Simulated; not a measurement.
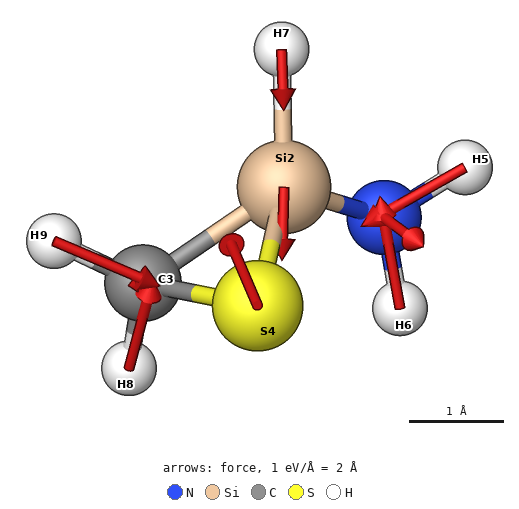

Starting geometry of CH5NSSi with the computed forces as red arrows. Style: ball-and-stick. Shown at a tilt.

The start comes from PBE-D4/def2-SVP.

All numbers below come from an electronic-structure code, RKS PBE0-D4/def2-TZVP. (force threshold 0.005 eV/Å; at most 150 steps)

Question: Is this structure relaxed? If not, where do the atoms go?

Answer: It isn't relaxed: the largest force vector, on the S atom, is 0.85 eV/Å. The final displacements follow the starting forces only in part (cosine between the two patterns 0.35). The largest move after the best rigid fit is that of an H atom, 0.17 Å. Largest moves by element: H 0.17 Å, N 0.07 Å, S 0.05 Å, Si 0.04 Å, C 0.02 Å. Some distances before and after: S–Si 2.130 → 2.089 Å, N–Si 1.730 → 1.699 Å, C–S 1.907 → 1.883 Å, C–Si 1.849 → 1.828 Å. Among the angles between lasting bonds that change: Si–N–H 118.7° → 121.6°. Over 10 accepted moves (11 points after the start) the energy falls by 1.45 kcal/mol. Largest force component: 0.73 eV/Å at the start, 0.0021 eV/Å at the end. The line search rejected the trial step at point 5 of the run, counted from 0.

Run time: the PBE0-D4/def2-TZVP relaxation behind this (9 atoms in its input) needed 53 s (wall time) on 2 threads of Arm Neoverse V1. The command was `dft run in.yaml --threads 2 --pin off --events-out ev --progress --plain --max-ram 4352MiB`. The host was shared with other jobs. The program was a development build.
